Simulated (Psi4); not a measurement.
**Cu2 (SMILES [Cu][Cu]) at PBE/def2-SVPD**

What is the energy change on altering one bond length of Cu2 at PBE/def2-SVPD? 

The results are computed with Psi4 1.11.

5 further runs of the same task are left out: 5 that didn't finish.

**1. Starting point**

Cu2 has 2 atoms, charge 0, and is taken as a singlet. As SMILES, `[Cu][Cu]`. The bond length is the measured one.

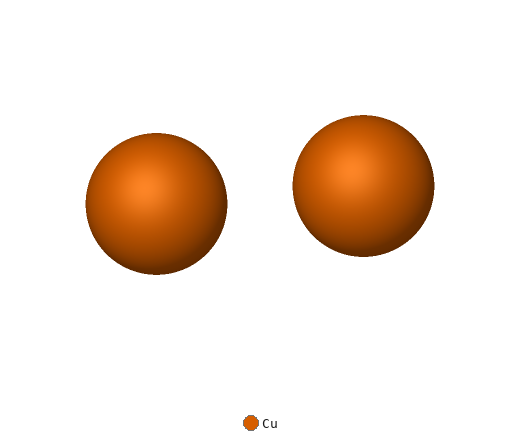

Viewed from a chosen angle; copper orange.

**2. The energy at PBE/def2-SVPD**

run.py reads:

```python
import psi4

psi4.set_memory(1600000000)
psi4.set_num_threads(1)
psi4.core.set_output_file('psi4.out', False)

geom = psi4.geometry("""
0 1
Cu     0.00000000     0.00000000     0.00000000
Cu     0.00000000     0.00000000     4.19462508
units au
symmetry c1
""")

psi4.set_options({
    'puream': True,
    'e_convergence': 1e-09,
    'd_convergence': 1e-08,
    'scf_type': 'pk',
    'dft_radial_points': 99,
    'dft_spherical_points': 590,
})

energy_value = psi4.energy('pbe/def2-SVPD', molecule=geom)
print('E =', round(energy_value, 9))
for k, v in sorted(psi4.core.scalar_variables().items()):
    print(f'{k:45s} {v:18.10f}')
```

On the command line:

```sh
$ python run.py
```

psi4.out:

```text
[...]
  Running in c1 symmetry.
[...]
  Nuclear repulsion =  200.494676868713157
[...]
  Multiplicity = 1
[...]
  Nalpha       = 29
  Nbeta        = 29
[...]
    Number of basis functions: 68
[...]
   @RKS iter   1: -3275.68897581721967   -3.39131e-01   4.39105e-02 DIIS/ADIIS
[...]
   @RKS iter  12: -3280.05139604682427   -5.00222e-12   2.85551e-09 DIIS
[...]
    Orbital Energies [Eh]
    ---------------------
    Doubly Occupied:
       1A   -321.481659     2A   -321.481628     3A    -38.257336
       4A    -38.257302     5A    -33.564964     6A    -33.564961
       7A    -33.561461     8A    -33.561461     9A    -33.561441
      10A    -33.561441    11A     -4.053220    12A     -4.052561
      13A     -2.598271    14A     -2.593099    15A     -2.586137
      16A     -2.586137    17A     -2.585639    18A     -2.585639
      19A     -0.211393    20A     -0.180917    21A     -0.180917
      22A     -0.169899    23A     -0.157663    24A     -0.157663
      25A     -0.151332    26A     -0.151332    27A     -0.149056
      28A     -0.148871    29A     -0.148871
[...]
  @RKS Final Energy: -3280.05139604682427
   => Energetics <=
    Nuclear Repulsion Energy =            200.4946768687131566
    One-Electron Energy =               -4974.7529851076942577
    Two-Electron Energy =                1628.0406810017780117
    DFT Exchange-Correlation Energy =    -133.8337688096210911
    Empirical Dispersion Energy =           0.0000000000000000
    VV10 Nonlocal Energy =                  0.0000000000000000
    Total Energy =                      -3280.0513960468242658
[...]
 Multipole Moments:
 ------------------------------------------------------------------------------------
     Multipole            Electronic (a.u.)      Nuclear  (a.u.)        Total (a.u.)
 ------------------------------------------------------------------------------------
 L = 1.  Multiply by 2.5417464519 to convert [e a0] to [Debye]
 Dipole X            :         -0.0000000            0.0000000           -0.0000000
 Dipole Y            :         -0.0000000            0.0000000           -0.0000000
 Dipole Z            :          0.0000002            0.0000000            0.0000002
 Magnitude           :                                                    0.0000002
[...]
```

On the terminal:

```text
E = -3280.051396047
CURRENT ENERGY                                  -3280.0513960468
CURRENT REFERENCE ENERGY                        -3280.0513960468
DD SOLVATION ENERGY                                 0.0000000000
DFT FUNCTIONAL TOTAL ENERGY                     -3280.0513960468
DFT TOTAL ENERGY                                -3280.0513960468
DFT VV10 ENERGY                                     0.0000000000
DFT XC ENERGY                                    -133.8337688096
GRID ELECTRONS ALPHA                               29.0000002038
GRID ELECTRONS BETA                                29.0000002038
GRID ELECTRONS TOTAL                               58.0000004077
NUCLEAR REPULSION ENERGY                          200.4946768687
ONE-ELECTRON ENERGY                             -4974.7529851077
PCM POLARIZATION ENERGY                             0.0000000000
PE ENERGY                                           0.0000000000
SCF ITERATION ENERGY                            -3280.0513960468
SCF ITERATIONS                                     12.0000000000
SCF TOTAL ENERGY                                -3280.0513960468
TWO-ELECTRON ENERGY                              1628.0406810018
XC GRID RADIAL POINTS                              99.0000000000
XC GRID SPHERICAL POINTS                          590.0000000000
XC GRID TOTAL POINTS                           109916.0000000000
```

Run time: 4.2 s. Hardware: 1 thread of Intel Xeon 6975P-C (Granite Rapids), shared host; peak memory 0.41 GiB.

**3. The distorted shape: energy and gradient at PBE/def2-SVPD**

cu2.inp reads:

```
memory 1600 mb

molecule system {
  0 1
  Cu     0.000000     0.000000    -1.775800
  Cu     0.000000     0.000000     2.219700
  units angstrom
  symmetry c1
}

set basis def2-SVPD
set puream true
set e_convergence 1e-09
set d_convergence 1e-08
set scf_type pk
set dft_radial_points 99
set dft_spherical_points 590

result, w = gradient('pbe', return_wfn=True)
oeprop(w, 'MAYER_INDICES', 'QUADRUPOLE', 'MULLIKEN_CHARGES', title='PBE')
print_variables()
```

On the command line:

```sh
$ psi4 cu2.inp cu2.out -n 1
```

cu2.out:

```text
[...]
  Running in c1 symmetry.
[...]
  Nuclear repulsion =  111.384816461887141
[...]
  Multiplicity = 1
[...]
  Nalpha       = 29
  Nbeta        = 29
[...]
    Number of basis functions: 68
[...]
   @RKS iter   1: -3275.79313303776780   -1.17196e+00   4.26185e-02 DIIS/ADIIS
[...]
   @RKS iter  15: -3279.96689606386826   -2.04636e-11   4.15863e-09 DIIS
[...]
  @RKS Final Energy: -3279.96689606386826
   => Energetics <=
    Nuclear Repulsion Energy =            111.3848164618871408
    One-Electron Energy =               -4797.6845309450291097
    Two-Electron Energy =                1540.1858919890310062
    DFT Exchange-Correlation Energy =    -133.8530735697576972
    Empirical Dispersion Energy =           0.0000000000000000
    VV10 Nonlocal Energy =                  0.0000000000000000
    Total Energy =                      -3279.9668960638682620
[...]
  -Total Gradient:
     Atom            X                  Y                   Z
    ------   -----------------  -----------------  -----------------
       1        0.000000000001    -0.000000000000    -0.015338143596
       2        0.000000000000    -0.000000000001     0.015338143596
[...]
 Multipole Moments:
 ------------------------------------------------------------------------------------
     Multipole            Electronic (a.u.)      Nuclear  (a.u.)        Total (a.u.)
 ------------------------------------------------------------------------------------
 L = 1.  Multiply by 2.5417464519 to convert [e a0] to [Debye]
 Dipole X            :          0.0000000            0.0000000            0.0000000
 Dipole Y            :          0.0000000            0.0000000            0.0000000
 Dipole Z            :          0.0000001            0.0000000            0.0000001
 Magnitude           :                                                    0.0000001
 L = 2.  Multiply by 1.3450342976 to convert [e a0^2] to [Debye ang]
 Quadrupole XX       :        -20.7167934            0.0000000          -20.7167934
 Quadrupole XY       :         -0.0000000            0.0000000           -0.0000000
[...]
  Mulliken Charges: (a.u.)
   Center  Symbol    Alpha    Beta     Spin     Total
       1    CU    14.50000 14.50000  0.00000 -0.00000
       2    CU    14.50000 14.50000  0.00000  0.00000
   Total alpha = 29.00000, Total beta = 29.00000, Total charge =  0.00000
  Mayer Bond Indices:
[...]
```

It took 5.7 s on 1 thread of Intel Xeon 6975P-C (Granite Rapids), shared host; peak memory 0.4 GiB.

**4. Outcome**

At PBE/def2-SVPD:

| quantity | value |
| --- | --- |
| first shape: total energy | -3280.05140 Eh |
| first shape: dipole moment | 0.00 D |
| first shape: HOMO energy | -4.05 eV |
| first shape: LUMO energy | -2.69 eV |
| first shape: HOMO–LUMO gap | 1.36 eV |
| distorted shape: total energy | -3279.96690 Eh |
| distorted shape: dipole moment | 0.00 D |
| distorted shape: HOMO energy | -3.85 eV |
| distorted shape: LUMO energy | -3.55 eV |
| distorted shape: HOMO–LUMO gap | 0.29 eV |
| distorted shape: largest force on an atom | 0.789 eV/Å |
| energy change with the Cu1–Cu2 bond stretched from 2.220 to 3.995 Å | 2.299 eV |

One bond (distorted shape) is far stretched, which a spin-restricted single reference describes badly; a broken-symmetry solution may lie lower. With the Cu1–Cu2 bond stretched from 2.220 to 3.995 Å the energy rises by 2.30 eV (222 kJ/mol). The first shape isn't relaxed at this level, so the change isn't measured from a minimum. A restricted reference can't describe the breaking bond well at this length.
